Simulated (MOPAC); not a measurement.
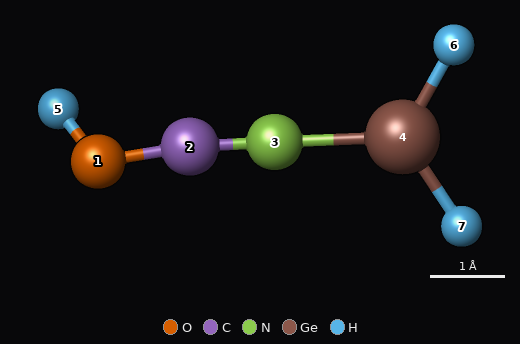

The input geometry (ball-and-stick view, seen on its broad side; atoms are numbered from 1 in the order of the input). Sticks mark near contacts. Bond lengths as drawn: C–N 1.16 Å, C–O 1.28 Å, Ge–H 1.47 Å, Ge–N 1.76 Å and H–O 1.05 Å.

## Property calculation of CH$_{3}$GeNO

The run: property calculation of CH$_{3}$GeNO. Method and program: PM7, closed shell, dispersion built in, COSMO solvent dmso (MOPAC 23.2.5).

The geometry was optimised with PM7.

**Input (ch3geno.mop)**
```
PM7 PL EPS=46.8 LOCALIZE DENSITY 1SCF AUX(PRECISION=9) THREADS=1
CH3GeNO

O      1.818830 1    -1.387970 1     0.732130 1
C      0.763903 1    -0.749564 1     0.400698 1
N     -0.137102 1    -0.141680 1    -0.014270 1
Ge    -1.383752 1     0.928651 1    -0.641310 1
H      1.634850 1    -2.035859 1     1.541048 1
H     -2.246561 1     1.714230 1     0.254232 1
H     -1.555087 1     1.111416 1    -2.091802 1
```

Run on 1 thread of Arm Neoverse N1, 16 GiB of memory available, shared host.

Run as:
```bash
mopac ch3geno.mop
```

**Log**
```
MOPAC v23.2.5
PM7 CALCULATION RESULTS

 *  PM7        - The PM7 Hamiltonian to be used
 *  EPS=46.8   - USE COSMO IMPLICIT SOLVATION MODEL
 *  1SCF       - DO 1 SCF AND THEN STOP
 *  THREADS=1  - MULTI-THREADING NOT USED
 *  AUX        - OUTPUT AUXILIARY INFORMATION
 *  DENSITY    - FINAL DENSITY MATRIX TO BE PRINTED
 *  LOCALIZE   - LOCALIZED ORBITALS TO BE PRINTED
 *  PL         - MONITOR CONVERGENCE IN DENSITY MATRIX
PM7 PL EPS=46.8 LOCALIZE DENSITY 1SCF AUX(PRECISION=9) THREADS=1
 CH3GeNO

   ATOM   CHEMICAL          X               Y               Z
  NUMBER   SYMBOL      (ANGSTROMS)     (ANGSTROMS)     (ANGSTROMS)

     1       O          1.81883000  *  -1.38797000  *   0.73213000  *
     2       C          0.76390300  *  -0.74956400  *   0.40069800  *
     3       N         -0.13710200  *  -0.14168000  *  -0.01427000  *
     4      Ge         -1.38375200  *   0.92865100  *  -0.64131000  *
     5       H          1.63485000  *  -2.03585900  *   1.54104800  *
     6       H         -2.24656100  *   1.71423000  *   0.25423200  *
     7       H         -1.55508700  *   1.11141600  *  -2.09180200  *

          CARTESIAN COORDINATES

    NO.       ATOM           X           Y           Z

     1         O          1.8188     -1.3880      0.7321
     2         C          0.7639     -0.7496      0.4007
     3         N         -0.1371     -0.1417     -0.0143
     4        Ge         -1.3838      0.9287     -0.6413
     5         H          1.6349     -2.0359      1.5410
     6         H         -2.2466      1.7142      0.2542
     7         H         -1.5551      1.1114     -2.0918

           Empirical Formula: C H3 N O Ge  =     7 atoms

      MOLECULAR POINT GROUP   :   C1

      RHF CALCULATION, NO. OF DOUBLY OCCUPIED LEVELS = 11

 ITERATION   1 PLS= 0.100E+01 0.000E+00 ENERGY     3133.992330 DELTAE 3033.9923296
 ITERATION   2 PLS= 0.108E+01 0.000E+00 ENERGY       46.293128 DELTAE-3087.6992019
 ITERATION   3 PLS= 0.545E-01 0.000E+00 ENERGY       30.643284 DELTAE  -15.6498433
 ITERATION   4 PLS= 0.400E-01 0.000E+00 ENERGY        9.188017 DELTAE  -21.4552677
 ITERATION   5 PLS= 0.306E-01 0.000E+00 ENERGY       16.701647 DELTAE    7.5136308
 ITERATION   6 PLS= 0.181E-01 0.000E+00 ENERGY       16.120897 DELTAE   -0.5807507
 ITERATION   7 PLS= 0.144E-01 0.000E+00 ENERGY       14.614153 DELTAE   -1.5067434
 ITERATION   8 PLS= 0.390E-02 0.000E+00 ENERGY       15.758425 DELTAE    1.1442720
 ITERATION   9 PLS= 0.254E-02 0.000E+00 ENERGY       15.747422 DELTAE   -0.0110032
 ITERATION  10 PLS= 0.159E-02 0.000E+00 ENERGY       15.735055 DELTAE   -0.0123668
 ITERATION  11 PLS= 0.209E-03 0.000E+00 ENERGY       15.742051 DELTAE    0.0069951
 ITERATION  12 PLS= 0.162E-03 0.000E+00 ENERGY       15.742018 DELTAE   -0.0000324
 ITERATION   1 PLS= 0.124E-03 0.000E+00 ENERGY        1.283798 DELTAE  -98.7162024
 ITERATION   2 PLS= 0.501E-01 0.000E+00 ENERGY       -2.626427 DELTAE   -3.9102244
 ITERATION   3 PLS= 0.225E-01 0.000E+00 ENERGY       -3.572877 DELTAE   -0.9464500
 ITERATION   4 PLS= 0.117E-01 0.000E+00 ENERGY       -4.455508 DELTAE   -0.8826316
 ITERATION   5 PLS= 0.213E-02 0.000E+00 ENERGY       -4.013039 DELTAE    0.4424689
 ITERATION   6 PLS= 0.156E-02 0.000E+00 ENERGY       -4.016466 DELTAE   -0.0034270
 ITERATION   7 PLS= 0.104E-02 0.000E+00 ENERGY       -4.021945 DELTAE   -0.0054787
 ITERATION   8 PLS= 0.205E-03 0.000E+00 ENERGY       -4.018683 DELTAE    0.0032620
 ITERATION   9 PLS= 0.142E-03 0.000E+00 ENERGY       -4.018692 DELTAE   -0.0000094

 -------------------------------------------------------------------------------
 PM7 PL EPS=46.8 LOCALIZE DENSITY 1SCF AUX(PRECISION=9) THREADS=1
 CH3GeNO

     1SCF WAS SPECIFIED, SO BFGS WAS NOT USED
     SCF FIELD WAS ACHIEVED

                              PM7 CALCULATION

          FINAL HEAT OF FORMATION =         -4.01872 KCAL/MOL =     -16.81431 KJ/MOL
          VAN DER WAALS AREA      =        117.29 SQUARE ANGSTROMS

          DIELECTRIC ENERGY       =         -1.13590 EV
          COSMO AREA              =        117.29 SQUARE ANGSTROMS
          COSMO VOLUME            =        101.98 CUBIC ANGSTROMS

          IONIZATION POTENTIAL    =          8.794519 EV
          HOMO LUMO ENERGIES (EV) =         -8.795 -1.452
          NO. OF FILLED LEVELS    =         11
          MOLECULAR WEIGHT        =        117.6308         POINT GROUP:  C1

          MOLECULAR DIMENSIONS (Angstroms)

            Atom       Atom       Distance
            H     7    H     5     5.76876
            H     6    O     1     2.89646
            H     5    H     6     0.48073

          SCF CALCULATIONS        =          2

          WALL-CLOCK TIME         =      0.055 SECONDS
          COMPUTATION TIME        =      0.015 SECONDS

   ATOM   CHEMICAL          X               Y               Z
  NUMBER   SYMBOL      (ANGSTROMS)     (ANGSTROMS)     (ANGSTROMS)

     1       O          1.81883000  *  -1.38797000  *   0.73213000  *
     2       C          0.76390300  *  -0.74956400  *   0.40069800  *
     3       N         -0.13710200  *  -0.14168000  *  -0.01427000  *
     4      Ge         -1.38375200  *   0.92865100  *  -0.64131000  *
     5       H          1.63485000  *  -2.03585900  *   1.54104800  *
     6       H         -2.24656100  *   1.71423000  *   0.25423200  *
     7       H         -1.55508700  *   1.11141600  *  -2.09180200  *

                             CARTESIAN COORDINATES

   1    O        1.818830000    -1.387970000     0.732130000
   2    C        0.763903000    -0.749564000     0.400698000
   3    N       -0.137102000    -0.141680000    -0.014270000
   4   Ge       -1.383752000     0.928651000    -0.641310000
   5    H        1.634850000    -2.035859000     1.541048000
   6    H       -2.246561000     1.714230000     0.254232000
   7    H       -1.555087000     1.111416000    -2.091802000

           Empirical Formula: C H3 N O Ge  =     7 atoms

      MOLECULAR POINT GROUP   :   C1

                  EIGENVALUES
 -38.03135 -32.89465 -22.54669 -19.62421 -17.61612 -17.10095 -15.15798 -14.54555
 -13.38994 -11.93802  -8.79452  -1.45161  -0.32347  -0.01614   0.72364   1.43773
   3.25558   4.16014   5.36654

              NET ATOMIC CHARGES AND DIPOLE CONTRIBUTIONS

  ATOM NO.   TYPE          CHARGE      No. of ELECS.   s-Pop       p-Pop
    1          O          -0.281547        6.2815     1.84391     4.43763
    2          C           0.489864        3.5101     1.02702     2.48311
    3          N          -0.335636        5.3356     1.59134     3.74429
    4         Ge          -0.521908        4.5219     0.80011     3.72180
    5          H           0.454214        0.5458     0.54579
    6          H           0.097366        0.9026     0.90263
    7          H           0.097647        0.9024     0.90235
 DIPOLE           X         Y         Z       TOTAL
 POINT-CHG.     4.814    -5.105     4.083     8.119
 HYBRID         0.981    -0.954     0.649     1.514
 SUM            5.795    -6.059     4.732     9.627

                     DENSITY MATRIX IS

               S  O  1   PX  O  1   PY  O  1   PZ  O  1    S  C  2   PX  C  2
 ------------------------------------------------------------------------------
  S  O    1   1.843914
 PX  O    1   0.277088   1.240867
 PY  O    1  -0.018581   0.203409   1.595906
 PZ  O    1  -0.079968   0.002679   0.213306   1.600860
  S  C    2   0.127155  -0.588401   0.283992  -0.105439   1.027024
 PX  C    2   0.263312  -0.357633   0.366213  -0.141624   0.034468   0.807500
 PY  C    2  -0.127055   0.444571   0.110324   0.170861  -0.016063   0.035929
 PZ  C    2   0.039321  -0.223222   0.209674   0.287224   0.027925  -0.005222
  S  N    3   0.048391   0.035386   0.002362   0.001232   0.339973  -0.334117
 PX  N    3  -0.029373   0.018499  -0.124157   0.031428   0.501527   0.077452
 PY  N    3  -0.036259  -0.152716  -0.178397  -0.097509  -0.320852   0.557949
 PZ  N    3   0.056706   0.067115  -0.110260  -0.214083   0.237036  -0.380045
  S Ge    4  -0.002973  -0.050536   0.013139  -0.005385  -0.039884   0.036372
 PX Ge    4   0.008835  -0.051615   0.055799   0.004088  -0.077941  -0.035438
 PY Ge    4   0.014994   0.084666   0.025354   0.019742   0.050558  -0.162275
 PZ Ge    4  -0.003135  -0.038776   0.013015  -0.000371  -0.037986   0.044372
  S  H    5   0.304872  -0.242678  -0.472022   0.621128   0.031411  -0.042194
  S  H    6  -0.004025  -0.000701   0.017944   0.027937   0.042810  -0.002900
  S  H    7   0.009005   0.005504  -0.012216  -0.029246   0.046521  -0.054671

              PY  C  2   PZ  C  2    S  N  3   PX  N  3   PY  N  3   PZ  N  3
 ------------------------------------------------------------------------------
 PY  C    2   0.865209
 PZ  C    2  -0.017396   0.810403
  S  N    3   0.201269  -0.150997   1.591344
 PX  N    3   0.575178  -0.400328  -0.152616   1.181272
 PY  N    3   0.498134   0.239104   0.082273   0.043650   1.269723
 PZ  N    3   0.242708   0.721440  -0.064887  -0.023094   0.060794   1.293297
  S Ge    4  -0.014255   0.015684   0.269619  -0.240464   0.209043  -0.120091
 PX Ge    4  -0.163268   0.057835   0.349920  -0.097659   0.262226  -0.146427
 PY Ge    4  -0.131347  -0.012327  -0.306221   0.271051  -0.028821   0.103262
 PZ Ge    4  -0.021165  -0.022864   0.180319  -0.139362   0.116952   0.072095
  S  H    5  -0.031629   0.067125   0.006978   0.117773   0.039679  -0.084494
  S  H    6  -0.009891  -0.097809   0.015846  -0.021573   0.007636  -0.030102
  S  H    7   0.028053   0.077856   0.013856  -0.024395   0.027286   0.007537

               S Ge  4   PX Ge  4   PY Ge  4   PZ Ge  4    S  H  5    S  H  6
 ------------------------------------------------------------------------------
  S Ge    4   0.800108
 PX Ge    4  -0.215992   1.248217
 PY Ge    4   0.183089   0.622748   1.381767
 PZ Ge    4  -0.110562  -0.136227   0.126907   1.091816
  S  H    5  -0.003242  -0.036795  -0.024381   0.002121   0.545786
  S  H    6   0.580563  -0.459317   0.419336   0.497330   0.015394   0.902634
  S  H    7   0.579496  -0.087448   0.083199  -0.787695  -0.011797   0.069078

               S  H  7
 ------------------
  S  H    7   0.902353

          ATOMIC ORBITAL ELECTRON POPULATIONS

     Atom    s        px        py        pz
    1  O   1.84391   1.24087   1.59591   1.60086
    2  C   1.02702   0.80750   0.86521   0.81040
    3  N   1.59134   1.18127   1.26972   1.29330
    4 Ge   0.80011   1.24822   1.38177   1.09182
    5  H   0.54579
    6  H   0.90263
    7  H   0.90235

          NUMBER OF ITERATIONS =  10
          LOCALIZATION VALUE =   7.083776247

 NUMBER OF CENTERS  LMO ENERGY     COMPOSITION OF ORBITALS
                                   (AS PERCENT OF THE LMO)

  1    2.0551        -30.46707   N  3 54.55   C  2 43.44   GE 4  1.77
  2    1.4209        -27.78648   N  3 82.05   GE 4 17.50
  3    2.0096        -25.40942   O  1 52.57   C  2 47.04
  4    1.0340        -24.54451   O  1 98.34   C  2  1.07
  5    1.7574        -20.79689   O  1 70.42   H  5 26.95   C  2  1.96
  6    1.9218        -15.36146   N  3 60.79   C  2 38.83
  7    1.8448        -15.26215   N  3 65.04   C  2 34.51
  8    1.1686        -14.60317   O  1 92.31   C  2  5.77   N  3  1.88
  9    2.0016        -14.12191   GE 4 54.59   H  6 44.90
 10    2.0025        -14.11732   GE 4 54.58   H  7 44.89
 11    1.0618         -9.16960   GE 4 97.02   C  2  1.99

                     LOCALIZED ORBITALS

    ROOT NO.    1           2           3           4           5           6

           -30.46707   -27.78648   -25.40942   -24.54451   -20.79689   -15.36146

  S  O   1  -0.01309     0.01413    -0.20968     0.89977     0.25909    -0.00518
 PX  O   1   0.03866    -0.02672     0.61704     0.37076    -0.22516    -0.00968
 PY  O   1  -0.01045     0.01193    -0.29948     0.07573    -0.46329     0.00043
 PZ  O   1  -0.00032    -0.00208     0.10629    -0.17489     0.60974    -0.00011

  S  C   2   0.51734    -0.02171    -0.49264    -0.03378    -0.00841     0.00802
 PX  C   2  -0.31478    -0.03859    -0.35988     0.08436    -0.07552     0.38098
 PY  C   2   0.21546     0.02764     0.26308     0.01797    -0.05784     0.33573
 PZ  C   2  -0.14562    -0.01622    -0.17015    -0.04609     0.10218    -0.36102

  S  N   3   0.38870     0.80162     0.02413     0.02466     0.00317    -0.01549
 PX  N   3   0.47903    -0.31671     0.01745    -0.01400     0.05261     0.49199
 PY  N   3  -0.33905     0.23675    -0.01190    -0.04220     0.03194     0.40070
 PZ  N   3   0.22368    -0.14665     0.01229     0.04947    -0.05252    -0.45287

  S Ge   4  -0.08918     0.22420    -0.02334    -0.01138     0.00011     0.01173
 PX Ge   4  -0.06895     0.24549    -0.03040    -0.00919    -0.00355     0.02316
 PY Ge   4   0.06062    -0.21938     0.02694     0.01778    -0.00501    -0.00592
 PZ Ge   4  -0.03575     0.12790    -0.01546    -0.00731    -0.00101    -0.02163

  S  H   5   0.02227    -0.00766    -0.01728     0.01661     0.51917     0.04232

  S  H   6   0.00913     0.01479    -0.00451    -0.00348     0.00516     0.01759

  S  H   7   0.00936     0.01391    -0.00358     0.00545    -0.00619    -0.01996

    ROOT NO.    7           8           9          10          11

           -15.26215   -14.60317   -14.12191   -14.11732    -9.16960

  S  O   1   0.00026    -0.02945    -0.00118    -0.00001     0.00419
 PX  O   1  -0.00240     0.22167     0.00325     0.00556     0.00757
 PY  O   1  -0.02324     0.69775     0.00167    -0.00366     0.01526
 PZ  O   1  -0.02249     0.62145     0.00389    -0.00347     0.00526

  S  C   2   0.01816    -0.00091     0.02156     0.02414    -0.00717
 PX  C   2   0.07734     0.04856    -0.00487    -0.02980    -0.08026
 PY  C   2   0.39683     0.16998    -0.00456     0.01500    -0.11491
 PZ  C   2   0.42582     0.16259    -0.05010     0.03779     0.01378

  S  N   3  -0.01695     0.00294    -0.01082    -0.01108     0.00297
 PX  N   3   0.09905    -0.03084    -0.02401    -0.00635     0.06456
 PY  N   3   0.53383    -0.10027     0.01764     0.00928     0.07022
 PZ  N   3   0.59606    -0.08800     0.01811    -0.03463    -0.00976

  S Ge   4   0.00912    -0.00283     0.41306     0.41262    -0.00749
 PX Ge   4   0.00126     0.00650    -0.34635    -0.05396     0.65925
 PY Ge   4   0.01039     0.01300     0.31502     0.05414     0.73180
 PZ Ge   4   0.04210    -0.00269     0.39503    -0.60801     0.00296

  S  H   5  -0.00524    -0.00211     0.00617    -0.00323    -0.01898

  S  H   6  -0.02785     0.01220     0.67009     0.02650     0.00038

  S  H   7   0.02666    -0.01072     0.02650     0.66999    -0.00113

          BONDING CONTRIBUTION OF EACH M.O.

  1.9954  1.1516  1.9784  0.0997  1.6710  1.8009  1.6712  0.4397  1.9796  1.9800
  0.1728 -1.4985 -1.9839 -2.1797 -1.9011 -2.0543 -1.8443 -1.7083 -1.7702

 *                    *
 * JOB ENDED NORMALLY *
 *                    *

 TOTAL JOB TIME:             0.06 SECONDS

 == MOPAC DONE ==
```

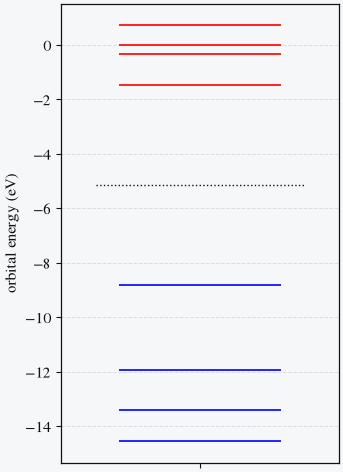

Orbital energies near the frontier; the dotted line parts filled from empty levels, and levels within 0.02 eV of each other stand side by side. Highest filled −8.79 eV, lowest empty −1.45 eV, 7.34 eV apart.

**Key numbers**

| quantity | value |
| --- | --- |
| outcome | converged |
| heat of formation | −4.02 kcal/mol |
| basis functions | 19 |
| HOMO | −8.79 eV |
| LUMO | −1.45 eV |
| dipole moment | 9.63 D |
| peak memory | 0.073 GiB |

MOPAC's energies along a path are heats of formation.
